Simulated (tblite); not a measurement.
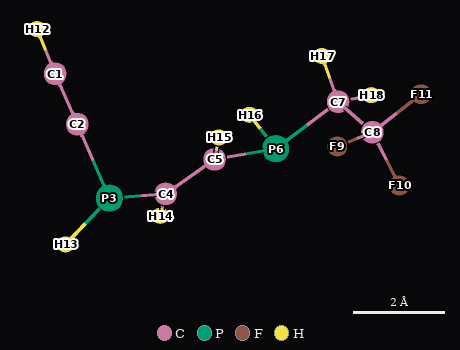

This is the input geometry for a relaxation of C₆H₇F₃P₂. Style: ball-and-stick. Shown at a tilt.

Computed with tblite 0.8.0, GFN2-xTB geometry optimisation, gas phase.

```xyz
18

C     3.9536   -0.0939    1.7891
C     3.4527    0.5917    0.9074
P     2.7306    1.5985   -0.3842
C     1.4645    0.5675   -1.2411
C     0.3960    0.2213   -0.5054
P    -0.9740   -0.8056   -1.1583
C    -2.3305   -1.0392    0.0710
C    -3.0747    0.2363    0.3808
F    -2.2846    1.2299    0.9003
F    -3.6850    0.7522   -0.7514
F    -4.1355   -0.0931    1.2428
H     4.3603   -0.7076    2.5628
H     3.6846    2.1380   -1.2922
H     1.5626    0.2253   -2.2496
H     0.3205    0.5845    0.5236
H    -0.4088   -2.1251   -1.4043
H    -1.9628   -1.5385    0.9924
H    -3.0782   -1.7359   -0.3953
```

> Predict the outcome.

The energy falls by 1.594 eV in 121 geometry steps. The atom that moves furthest after the best rigid fit is H14 (1.28 Å). Largest moves by element: H 1.28 Å, F 0.60 Å, C 0.56 Å, P 0.33 Å. Near-neighbour distances that change, for instance: C8–F11 1.406 → 1.345 Å, P6–H16 1.456 → 1.404 Å, C8–F10 1.386 → 1.340 Å, P6–C7 1.845 → 1.882 Å. Among the angles between lasting bonds that change: C2–P3–H13 113.8° → 95.1°, C4–P3–H13 112.1° → 94.3°, C5–P6–C7 112.5° → 97.5°. Among other motions, groups turn about C5–P6 by about 50°.

Final geometry:

```xyz
18

C     3.3975   -0.0974    1.7601
C     3.0505    0.6303    0.8678
P     2.5231    1.8371   -0.3067
C     1.1739    0.9105   -1.1019
C     0.4966   -0.0891   -0.5464
P    -0.9028   -0.8987   -1.3820
C    -2.0386   -1.0285    0.1127
C    -2.7790    0.2736    0.2603
F    -1.9545    1.3090    0.4827
F    -3.4864    0.5789   -0.8359
F    -3.6509    0.2622    1.2849
H     3.7120   -0.7666    2.5076
H     3.4780    1.4902   -1.2796
H     0.8846    1.2928   -2.0740
H     0.7675   -0.4550    0.4390
H    -0.4183   -2.2009   -1.1801
H    -1.4872   -1.2250    1.0353
H    -2.7747   -1.8171   -0.0553
```

After the run, drawn alike:

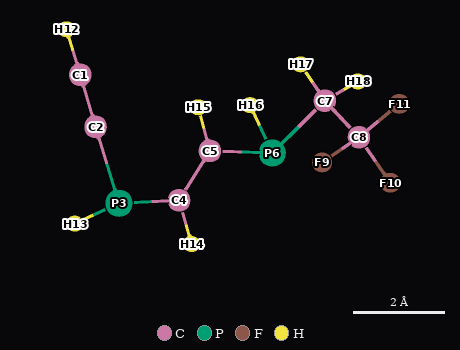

Cost: the GFN2-xTB geometry optimisation behind this (18 atoms in its input) needed 2 s of wall time on one thread of Arm Neoverse N1, with a peak memory of 0.18 GiB. The host was shared with other jobs, which can slow a run.
